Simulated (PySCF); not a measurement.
# Geometry relaxation of C2H3F2GeN

System: C2H3F2GeN, SMILES C#[C][Ge]([NH2])([F])[F].
Method: PBE0-D3(BJ)/def2-SVP geometry optimisation, gas phase (PySCF 2.14.0).

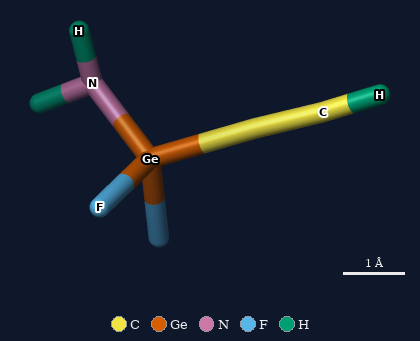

**Figure 1.** The input geometry (stick view, seen at a tilt). Sticks mark near contacts. Bond lengths as drawn: C–C 1.21 Å, C–Ge 1.91 Å, C–H 1.06 Å, F–Ge 1.73 to 1.75 Å, Ge–N 1.74 Å and H–N 1.02 to 1.03 Å.

Input file
```
{"job": {"xc": "PBE0", "basis": "def2-SVP", "d3": "d3bj", "grid": 1, "shake": 0.01, "kind": "geom"}, "charge": 0, "multiplicity": 1}
C      2.306720     1.221210     0.118710
C      1.298230     0.553680     0.169110
Ge    -0.250570    -0.547920     0.303050
N     -1.584530    -0.169650    -0.755040
F      0.166600    -2.192060    -0.028130
F     -0.675060    -0.631910     1.997280
H      3.154810     1.852260     0.056460
H     -2.003630     0.758110    -0.716430
H     -2.354750    -0.860860    -0.751500
```

The first line tells a small driver script what to run in PySCF; the rest is the geometry in Å.

Launch command:
```bash
OMP_NUM_THREADS=1 python <driver script> task.json out
```

Log
```
step   0  E = -2408.35980618  max force = 0.036650
step   1  E = -2408.36187746  max force = 0.017864
step   2  E = -2408.36259636  max force = 0.003128
step   3  E = -2408.36270405  max force = 0.001212
step   4  E = -2408.36275737  max force = 0.001131
step   5  E = -2408.36278502  max force = 0.000946
step   6  E = -2408.36280765  max force = 0.000596
step   7  E = -2408.36282288  max force = 0.000764
step   8  E = -2408.36283407  max force = 0.000772
step   9  E = -2408.36284369  max force = 0.000700
step  10  E = -2408.36285519  max force = 0.000491
step  11  E = -2408.36286787  max force = 0.000490
step  12  E = -2408.36287727  max force = 0.000380
optimisation converged
```

Trajectory as extended XYZ (Å, eV, eV/Å), 13 frames, from step=0 to step=12
```
9
Properties=species:S:1:pos:R:3:forces:R:3 step=0 energy=-65534.80836
C     2.3067    1.2212    0.1187   -0.3789  -0.0582  -0.0429
C     1.2982    0.5537    0.1691   -0.8716  -0.5803   0.0518
Ge   -0.2506   -0.5479    0.3030    1.4876  -0.3749   1.2693
N    -1.5845   -0.1696   -0.7550   -1.8846   0.0389  -0.7482
F     0.1666   -2.1921   -0.0281   -0.0145   0.1397  -0.0218
F    -0.6751   -0.6319    1.9973    0.0943   0.1263  -0.4491
H     3.1548    1.8523    0.0565    0.6441   0.3533  -0.0174
H    -2.0036    0.7581   -0.7164    0.2501  -0.0321  -0.0118
H    -2.3548   -0.8609   -0.7515    0.6735   0.3875  -0.0300
9
Properties=species:S:1:pos:R:3:forces:R:3 step=1 energy=-65534.86472
C     2.2231    1.2144    0.0048    0.2644   0.2044  -0.0478
C     1.2670    0.4763    0.1046   -0.0436  -0.1782   0.0869
Ge   -0.2173   -0.6361    0.3682   -0.4370   0.4924  -0.9186
N    -1.5743   -0.1656   -0.7378    0.3492  -0.3275   0.3068
F     0.1413   -2.2918    0.1069    0.0453  -0.1722  -0.0148
F    -0.6211   -0.5441    2.0288   -0.1369  -0.0785   0.5929
H     3.0764    1.8679   -0.0824   -0.0718  -0.0449  -0.0160
H    -1.8320    0.8141   -0.6878   -0.0195   0.0840  -0.0206
H    -2.4051   -0.7517   -0.7125    0.0499   0.0204   0.0312
9
Properties=species:S:1:pos:R:3:forces:R:3 step=2 energy=-65534.88429
C     2.2364    1.2173    0.0034   -0.0385  -0.0211  -0.0273
C     1.2729    0.4855    0.1099    0.0159  -0.0390   0.0933
Ge   -0.2279   -0.6158    0.3649   -0.0668   0.1608  -0.1218
N    -1.5753   -0.1714   -0.7347    0.0773  -0.0189   0.1249
F     0.1394   -2.2739    0.0938    0.0191  -0.0310   0.0077
F    -0.6357   -0.5610    2.0470    0.0121  -0.0403  -0.0311
H     3.0913    1.8635   -0.0949    0.0047   0.0042  -0.0118
H    -1.8462    0.8073   -0.6956   -0.0144  -0.0069  -0.0483
H    -2.3966   -0.7681   -0.7011   -0.0094  -0.0077   0.0144
9
Properties=species:S:1:pos:R:3:forces:R:3 step=3 energy=-65534.88722
C     2.2392    1.2177    0.0031   -0.0285  -0.0144  -0.0350
C     1.2743    0.4892    0.1170    0.0274   0.0132   0.0623
Ge   -0.2291   -0.6056    0.3634    0.0187  -0.0033   0.0123
N    -1.5794   -0.1728   -0.7281   -0.0395   0.0302   0.0448
F     0.1452   -2.2633    0.0891    0.0058   0.0015  -0.0039
F    -0.6332   -0.5710    2.0476    0.0055  -0.0107  -0.0453
H     3.0954    1.8606   -0.1051    0.0071   0.0034  -0.0019
H    -1.8582    0.8042   -0.7069    0.0039  -0.0183  -0.0387
H    -2.3961   -0.7757   -0.6875   -0.0004  -0.0015   0.0055
9
Properties=species:S:1:pos:R:3:forces:R:3 step=4 energy=-65534.88867
C     2.2409    1.2210   -0.0014   -0.0073  -0.0036  -0.0360
C     1.2765    0.4941    0.1246   -0.0030   0.0205   0.0329
Ge   -0.2280   -0.6000    0.3649    0.0441  -0.0560   0.0356
N    -1.5857   -0.1748   -0.7174   -0.0582   0.0198   0.0110
F     0.1527   -2.2561    0.0838   -0.0013   0.0185  -0.0101
F    -0.6283   -0.5821    2.0495   -0.0018   0.0053  -0.0227
H     3.0975    1.8616   -0.1209    0.0025   0.0008   0.0053
H    -1.8680    0.8009   -0.7206    0.0202  -0.0075  -0.0181
H    -2.3994   -0.7814   -0.6699    0.0048   0.0021   0.0019
9
Properties=species:S:1:pos:R:3:forces:R:3 step=5 energy=-65534.88942
C     2.2378    1.2257   -0.0109    0.0057   0.0006  -0.0269
C     1.2760    0.4981    0.1292   -0.0094   0.0235   0.0092
Ge   -0.2252   -0.5998    0.3689    0.0249  -0.0486   0.0200
N    -1.5899   -0.1773   -0.7050   -0.0397  -0.0057  -0.0010
F     0.1600   -2.2534    0.0794   -0.0009   0.0131  -0.0064
F    -0.6223   -0.5915    2.0535   -0.0035   0.0040   0.0015
H     3.0933    1.8660   -0.1405   -0.0010   0.0012   0.0060
H    -1.8680    0.7986   -0.7304    0.0230   0.0041  -0.0024
H    -2.4036   -0.7830   -0.6515    0.0008   0.0079   0.0000
9
Properties=species:S:1:pos:R:3:forces:R:3 step=6 energy=-65534.89003
C     2.2300    1.2332   -0.0289    0.0144   0.0027  -0.0079
C     1.2735    0.5029    0.1313   -0.0162   0.0130  -0.0138
Ge   -0.2208   -0.6039    0.3757   -0.0013  -0.0125  -0.0037
N    -1.5939   -0.1819   -0.6873   -0.0066  -0.0307  -0.0063
F     0.1699   -2.2542    0.0764    0.0032   0.0027   0.0023
F    -0.6120   -0.6036    2.0610   -0.0008  -0.0044   0.0177
H     3.0821    1.8755   -0.1706   -0.0040   0.0020   0.0019
H    -1.8590    0.7960   -0.7390    0.0177   0.0134   0.0092
H    -2.4117   -0.7806   -0.6260   -0.0062   0.0136   0.0008
9
Properties=species:S:1:pos:R:3:forces:R:3 step=7 energy=-65534.89045
C     2.2186    1.2416   -0.0523    0.0136   0.0026   0.0137
C     1.2690    0.5070    0.1285   -0.0120   0.0012  -0.0312
Ge   -0.2156   -0.6110    0.3834   -0.0212   0.0212  -0.0136
N    -1.5969   -0.1878   -0.6680    0.0186  -0.0393  -0.0089
F     0.1810   -2.2584    0.0772    0.0073  -0.0058   0.0085
F    -0.5976   -0.6165    2.0706    0.0017  -0.0119   0.0188
H     3.0652    1.8884   -0.2061   -0.0047   0.0022  -0.0048
H    -1.8425    0.7933   -0.7439    0.0082   0.0148   0.0127
H    -2.4229   -0.7732   -0.5968   -0.0115   0.0151   0.0048
9
Properties=species:S:1:pos:R:3:forces:R:3 step=8 energy=-65534.89075
C     2.2051    1.2501   -0.0793    0.0071   0.0030   0.0307
C     1.2634    0.5102    0.1204   -0.0041  -0.0106  -0.0397
Ge   -0.2103   -0.6195    0.3908   -0.0237   0.0377  -0.0067
N    -1.5996   -0.1949   -0.6483    0.0277  -0.0309  -0.0126
F     0.1934   -2.2645    0.0822    0.0091  -0.0082   0.0086
F    -0.5796   -0.6293    2.0809    0.0014  -0.0132   0.0096
H     3.0446    1.9032   -0.2450   -0.0033   0.0009  -0.0108
H    -1.8219    0.7897   -0.7459   -0.0020   0.0095   0.0099
H    -2.4368   -0.7617   -0.5632   -0.0122   0.0118   0.0110
9
Properties=species:S:1:pos:R:3:forces:R:3 step=9 energy=-65534.89102
C     2.1946    1.2562   -0.1022   -0.0007   0.0038   0.0343
C     1.2588    0.5118    0.1089    0.0038  -0.0154  -0.0360
Ge   -0.2061   -0.6258    0.3956   -0.0111   0.0302   0.0091
N    -1.6024   -0.2018   -0.6334    0.0198  -0.0131  -0.0168
F     0.2043   -2.2696    0.0893    0.0073  -0.0046   0.0033
F    -0.5632   -0.6378    2.0885   -0.0015  -0.0074  -0.0013
H     3.0277    1.9150   -0.2771   -0.0008  -0.0012  -0.0124
H    -1.8057    0.7856   -0.7455   -0.0083   0.0019   0.0040
H    -2.4496   -0.7503   -0.5314   -0.0084   0.0058   0.0159
9
Properties=species:S:1:pos:R:3:forces:R:3 step=10 energy=-65534.89133
C     2.1874    1.2605   -0.1215   -0.0062   0.0046   0.0252
C     1.2558    0.5122    0.0947    0.0079  -0.0141  -0.0224
Ge   -0.2028   -0.6294    0.3980    0.0074   0.0097   0.0225
N    -1.6061   -0.2088   -0.6221    0.0035   0.0051  -0.0187
F     0.2141   -2.2728    0.0966    0.0029   0.0013  -0.0032
F    -0.5489   -0.6414    2.0934   -0.0047   0.0015  -0.0089
H     3.0156    1.9234   -0.3037    0.0018  -0.0029  -0.0097
H    -1.7958    0.7803   -0.7444   -0.0099  -0.0044  -0.0020
H    -2.4612   -0.7406   -0.4983   -0.0027  -0.0008   0.0173
9
Properties=species:S:1:pos:R:3:forces:R:3 step=11 energy=-65534.89167
C     2.1835    1.2633   -0.1383   -0.0072   0.0047   0.0079
C     1.2545    0.5123    0.0792    0.0076  -0.0080  -0.0043
Ge   -0.1996   -0.6305    0.3987    0.0207  -0.0107   0.0252
N    -1.6113   -0.2163   -0.6127   -0.0119   0.0157  -0.0154
F     0.2230   -2.2735    0.1027   -0.0018   0.0056  -0.0069
F    -0.5366   -0.6403    2.0959   -0.0062   0.0087  -0.0105
H     3.0086    1.9284   -0.3269    0.0032  -0.0034  -0.0039
H    -1.7928    0.7734   -0.7445   -0.0066  -0.0069  -0.0057
H    -2.4712   -0.7334   -0.4615    0.0022  -0.0056   0.0137
9
Properties=species:S:1:pos:R:3:forces:R:3 step=12 energy=-65534.89193
C     2.1824    1.2652   -0.1514   -0.0056   0.0020  -0.0064
C     1.2548    0.5126    0.0667    0.0044  -0.0014   0.0079
Ge   -0.1969   -0.6296    0.3986    0.0196  -0.0163   0.0146
N    -1.6170   -0.2229   -0.6049   -0.0156   0.0134  -0.0076
F     0.2296   -2.2723    0.1058   -0.0036   0.0056  -0.0049
F    -0.5277   -0.6359    2.0969   -0.0047   0.0098  -0.0059
H     3.0063    1.9303   -0.3449    0.0031  -0.0020   0.0011
H    -1.7954    0.7661   -0.7466   -0.0013  -0.0053  -0.0050
H    -2.4780   -0.7302   -0.4277    0.0038  -0.0059   0.0064
```

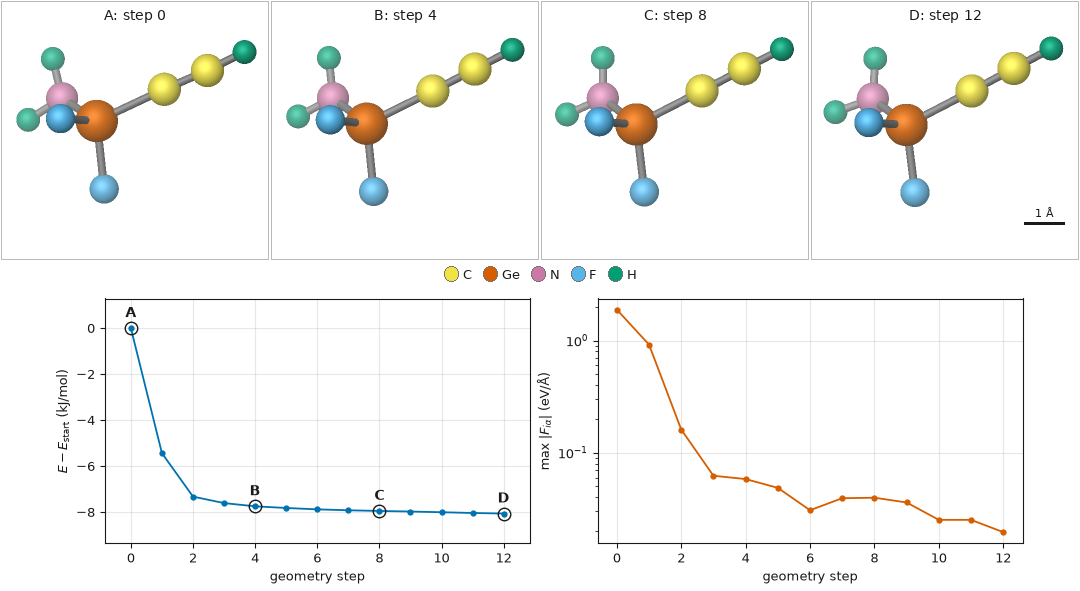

**Figure 2.** Frames of the relaxation (ball-and-stick view, seen at a tilt) above the curves, on which the letters mark them (steps are counted from 0).

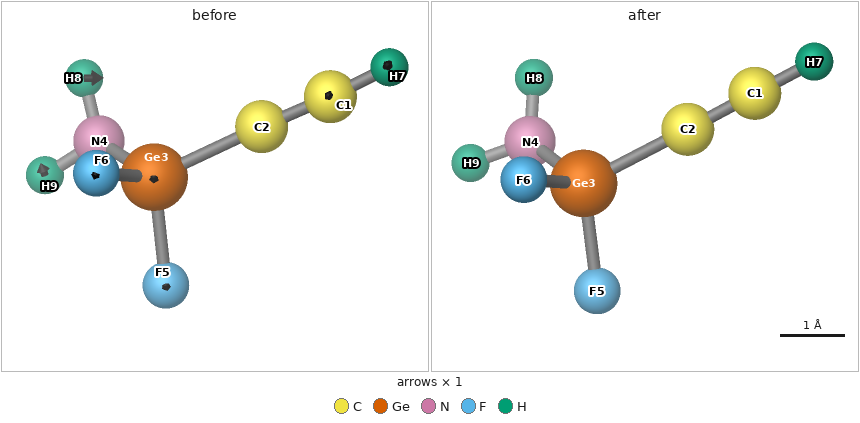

**Figure 3.** Before (left) and after (right) the relaxation, at one scale (ball-and-stick view, seen at a tilt). The black arrows give the displacements, at true length. After 12 geometry steps the energy has fallen by 8.06 kJ/mol. Largest force component: 1.9 eV/Å at the start, 0.02 eV/Å at the end. The atom that moves furthest after the best rigid fit is H8 (0.31 Å). By element the largest moves are H 0.31 Å, C 0.12 Å, Ge 0.11 Å, F 0.11 Å, N 0.03 Å. Among the contacts that change: Ge3–N4 1.744 → 1.786 Å, C2–Ge3 1.905 → 1.877 Å, N4–H9 1.035 → 1.015 Å, Ge3–F6 1.749 → 1.730 Å. Among the angles that change: C2–Ge3–N4 117.0° → 112.2°, H8–N4–H9 107.6° → 111.2°, Ge3–N4–H8 119.3° → 116.1°. (Atoms are counted from 1 in the order of the input.)

Summary

```csv
quantity,value
outcome,converged
total energy,−2408.362877 hartree
dipole moment,3.49 D
point group,C1
hardware,"1 CPU thread, shared host"
wall time,69 s
peak memory,0.47 GiB
```

Hardware used: one thread of Arm Neoverse V2. The machine was shared with other jobs.
